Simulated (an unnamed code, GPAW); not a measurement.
# ethane-1,2-dithiol between two Ir chains: current against bias, fitted and tested on a withheld row

System: ethane-1,2-dithiol between two Ir chains, 16 Ir, 2 S, 4 H and 2 C in the cell. Cell as run: a = 9.333, b = 9.000, c = 41.707 Å, angles 90.0, 90.0, 90.0°, 24 atoms.

Method: unnamed-code plane waves; relaxation of the junction with the lead ends held; PAW set soft_1; GPAW LCAO, PAW setups; Landauer transmission from Green's functions with principal layers (ASE), zero bias (GPAW 26.7.0). Settings shared by all rows: DZP basis, PBE, grid spacing 0.2 Å, smearing width 0.1 eV, energies (-2, 2, 0.025) eV, broadening 0.0001 eV, 1×1×2 SCF mesh, 10 k-points along the leads, period 11.5 Å, temperature 300 K. The run had no spin polarisation, so a magnetic state, which chains and small molecules with open shells often have, wasn't tested. Spin-orbit coupling is left out, which matters for the heavy atoms here. Semilocal functionals put molecular levels too near the Fermi level, so such conductances usually come out too high, and chain electrodes have a sharper density of states than real ones. The currents use the zero-bias T(E) throughout, which holds only while the bias is small against the distance to the nearest feature.

Current through one cell, from the zero-bias transmission. not self-consistent under bias; the bias window is split evenly.

The table, with one value held back:

```csv
bias (V),current (μA)
0.1,2.10
0.2,4.17
0.5,?
1,27.34
1.5,45.34
2,53.42
```

What current should the row at bias = 0.5 V hold? Fit a suitable law to the other rows.

**Law.** With a transmission fixed at zero bias and a window split evenly, the current is odd in the bias: the first term is the conductance and the next ones follow the change of the transmission across the window. In symbols, I = c1 V + c3 V³ + c5 V⁵, with current in μA.

**Fit.** Least squares on 5 rows gives c1 = 21.4894, c3 = 7.2329 and c5 = -1.4822.

```csv
bias (V),computed,fit,computed − fit
0.1,2.10,2.156,-0.056
0.2,4.17,4.355,-0.185
1,27.34,27.240,0.100
1.5,45.34,45.390,-0.050
2,53.42,53.412,0.008
```

In this fit the linear term is a conductance of 0.277 G₀ (G₀ = 77.48 μS).

**Prediction.** At bias = 0.5 V the law predicts 11.602 μA. The computed value is 10.85 μA, 0.752 below the prediction (6.5 % of it). The row lies between fitted rows, so this is an interpolation. The miss is 7.5 times the rms residual of the fit, 0.100.

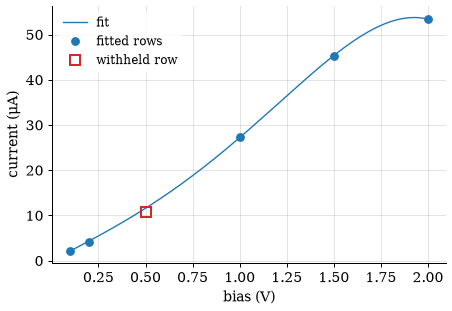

The rows, the fitted law and the withheld row.

Run time: 4.9 min on 1 thread of AMD EPYC 9R14 (Zen 4), shared host (GPAW, transmission, PBE, LCAO, H2Ir8CS, 24 atoms, k-mesh 1×1×2, basis dzp, transverse mesh 1×1).

[Logs are printed without paths, hosts, clocks, repeated set-up lines and the standing remarks that a program may print on its own settings, such as how far it seeks lower states.]

[Hosts, paths, dates, database ids (printed as entryN), source tags and the programs' standing remarks are cut or masked in the printed files.]
